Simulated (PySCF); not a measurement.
**Frequency calculation, with input and output: CH4SSi**

The run: frequency calculation of CH4SSi. Method and program: RKS PBE0-D4/def2-TZVP, density fitting (PySCF 2.14.0).

The geometry comes from this level: PBE0-D4/def2-TZVP.

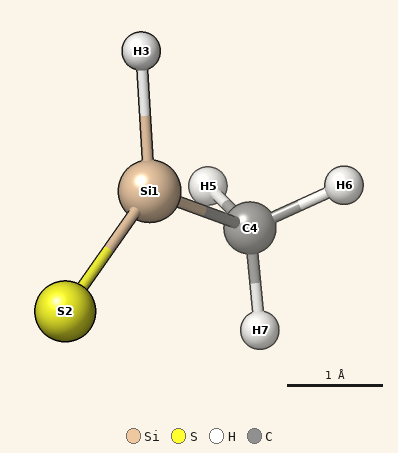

The input geometry (ball-and-stick view, seen at a tilt; atoms are numbered from 1 in the order of the input).

Input file:
```python
import json, numpy as np
from pyscf import gto, scf, dft, mp, cc
EV, BOHR = 27.211386245988, 0.529177210903
mol = gto.M(atom="""
Si -0.668147 -0.256823 -0.766020
S -0.355966 -1.853073 -1.826511
H -1.985739 0.067358 -0.154423
C 0.554861 1.071992 -0.352425
H 0.204569 2.031235 -0.746995
H 0.631635 1.180707 0.733990
H 1.537544 0.848043 -0.766594
""", basis="def2-tzvp", charge=0, spin=0, max_memory=8670, verbose=0)
def mean_field(mol, dm=None):
    mf = dft.RKS(mol, xc="pbe0").density_fit()
    mf.conv_tol = 1e-9; mf.grids.level = 4
    mf.kernel(dm0=dm)
    if not mf.converged: mf = mf.newton().run(mf.mo_coeff, mf.mo_occ)
    assert mf.converged
    return mf
def d4(mol):
    from pyscf.dispersion.dftd4 import DFTD4Dispersion
    real = gto.M(atom=[(mol.atom_pure_symbol(i), mol.atom_coord(i)) for i in range(7)], unit='B', charge=mol.charge, spin=None, basis='def2-svp', verbose=0)
    r = DFTD4Dispersion(real, xc="pbe0", atm=True).get_dispersion(grad=True); return r["energy"], r["gradient"]
def energy_and_gradient(mol, dm=None):
    mf = mean_field(mol, dm); e, g = d4(mol)
    return mf, (mf.e_tot + e) * EV, (mf.nuc_grad_method().kernel()[:7] + g) * EV / BOHR
out = {}
from pyscf.hessian import thermo
mf = mean_field(mol); n = mol.natm; h = mf.Hessian().kernel(); x0 = mol.atom_coords()
for i in range(n):
    for a in range(3):
        g = []
        for s in (1, -1):
            x = x0.copy(); x[i, a] += s * 0.005; g.append(d4(mol.set_geom_(x, unit='B', inplace=False))[1])
        h[i, :, a, :] += (g[0] - g[1]) / 0.01
for i in range(n): h[i, i] -= h[i].sum(0)  # translational sum rule: the analytic Hessian lacks the grid's response
w = thermo.harmonic_analysis(mol, h, imaginary_freq=False)['freq_wavenumber']; r = w[w > 0] * 1.239842e-4; T = [298.15, 498.15, 698.15, 898.15]
print("Vibrations: " + " ".join(f"{a:.2f}" for a in w) + f" cm⁻¹, zero-point energy {r.sum() / 2:.6f} eV")
A = [r.sum() / 2 + 8.617333e-5 * t * np.log(1 - np.exp(-r / 8.617333e-5 / t)).sum() for t in T]
out.update(energy=(mf.e_tot + d4(mol)[0]) * EV, converged=True, hessian=(h.transpose(0, 2, 1, 3).reshape(3 * n, -1) * EV / BOHR**2).round(5).tolist(), temperatures=T, free_energy=A)
out['s2'] = mf.spin_square()[0]; out['nelec'] = mol.nelec
print(f"Total energy {out['energy']:.6f} eV, <S^2> {out['s2']:.4f}")
json.dump(out, open("out.json", "w"), default=float)
```

Launched with:
```bash
OMP_NUM_THREADS=4 python run.py
```

The program's output:
```
Vibrations: 100.34 221.71 464.29 620.51 717.13 745.06 803.28 939.78 1264.97 1430.81 1437.14 2208.20 3042.45 3116.41 3164.61 cm⁻¹, zero-point energy 1.256995 eV
Total energy -19808.389975 eV, <S^2> 0.0000
```

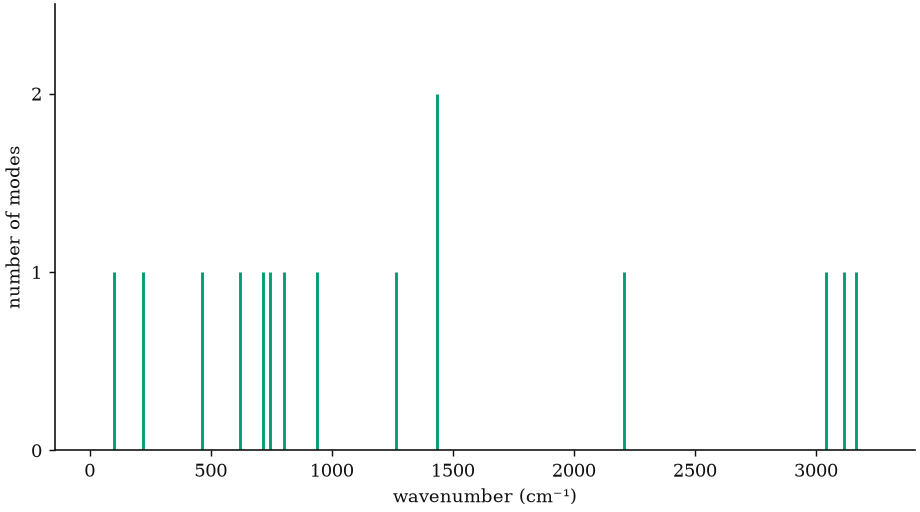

Harmonic vibrational wavenumbers from the force constants; neighbouring modes closer than 14 cm⁻¹ are counted in one stick. 15 modes from 100 to 3165 cm⁻¹, none imaginary.

Summary:

- outcome: converged
- total energy: −19808.3900 eV
- hardware: 4 threads of Arm Neoverse V2, 23 GiB of memory available, shared host
- wall time: 93 s (CPU time 5.7 min)
- peak memory: 1.7 GiB
